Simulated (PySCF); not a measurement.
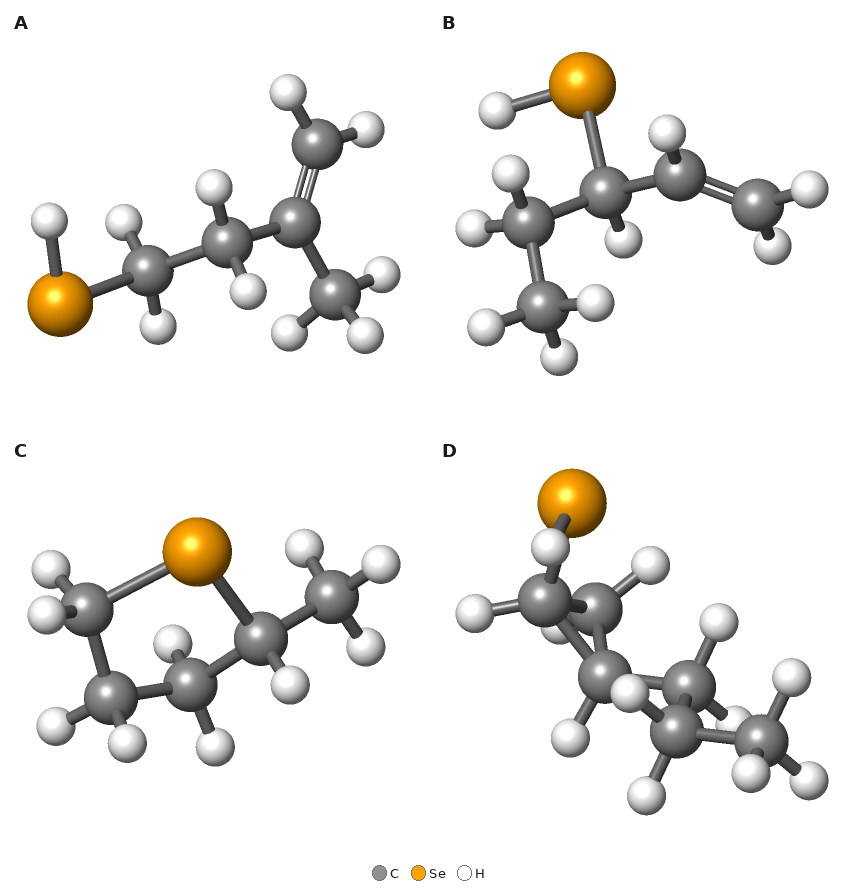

Simulated data, not a measurement (program: PySCF).

```xyz
16
charge 0, multiplicity 1
C     2.1774    0.1101   -0.2252
C     0.7774    0.2059    0.3464
C    -0.1672   -0.9018   -0.1049
C    -1.5996   -0.4626    0.1586
C    -1.7980    0.8965   -0.4987
Se   -0.1308    1.8882   -0.1846
H     2.1557    0.1419   -1.3254
H     2.6522   -0.8354    0.0861
H     2.8191    0.9327    0.1240
H     0.8250    0.2199    1.4470
H     0.0762   -1.8456    0.4119
H    -0.0256   -1.0780   -1.1860
H    -2.3304   -1.1945   -0.2233
H    -1.7638   -0.3757    1.2457
H    -2.6409    1.4586   -0.0737
H    -1.9523    0.8021   -1.5836
```

**Which picture belongs to the input above?**

C. The file holds C5H10Se, `C[C@@H]1CCC[Se]1`.

Run times: 4 timed runs behind this (inputs of 16 to 19 atoms) took 69 s to 1.8 min of wall time each, on one thread (processor not recorded).
